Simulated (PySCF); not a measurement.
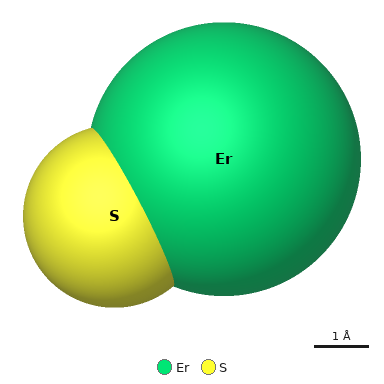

A diatomic species, drawn at its TPSSh/x2c-SVPall (UKS) bond length. State: neutral, triplet. Singly occupied orbitals: π↑ σ↓ δ↑ φ↑. Program: PySCF 2.14.0; spin-free X2C-1e, Gaussian nucleus.

Give the equilibrium distance, the harmonic wavenumber and the dissociation energy to ground-configuration atoms with HSE06/x2c-SVPall (UKS); PBE0/x2c-SVPall (UKS); TPSSh/x2c-SVPall (UKS); r2SCAN/x2c-SVPall (UKS); r2SCANh/x2c-SVPall (UKS).

The species is ErS.

```tsv
level	r_e (Å)	ω_e (cm⁻¹)	D_e (eV)
HSE06/x2c-SVPall (UKS)	2.279	451	3.92
PBE0/x2c-SVPall (UKS)	2.279	446	3.87
TPSSh/x2c-SVPall (UKS)	2.309	424	4.17
r2SCAN/x2c-SVPall (UKS)	2.295	436	4.78
r2SCANh/x2c-SVPall (UKS)	2.278	453	4.67
```

The run warned: occupation changed along the curve. The determinant isn't a pure spin state (⟨S²⟩ up to 2.89).
